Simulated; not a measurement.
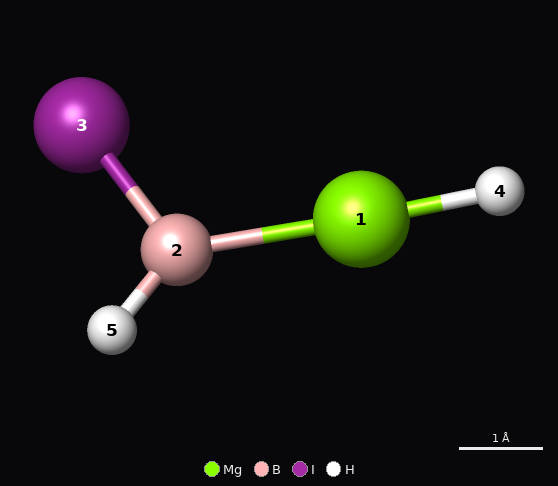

The picture comes from a calculation with the program.

Geometry: relaxed with PBE0-D4/def2-TZVP with one coordinate held away from its value at the minimum.

Which atoms are bonded, and how long are the bonds?

```
  bond  length (Å)
Mg1–B2       2.264
Mg1–H4       1.706
 B2–I3       2.141
 B2–H5       1.306
```

Time and hardware: the run behind this (5 atoms in its input) took 30 s of wall time on 2 threads (processor not recorded). The program was a development build.
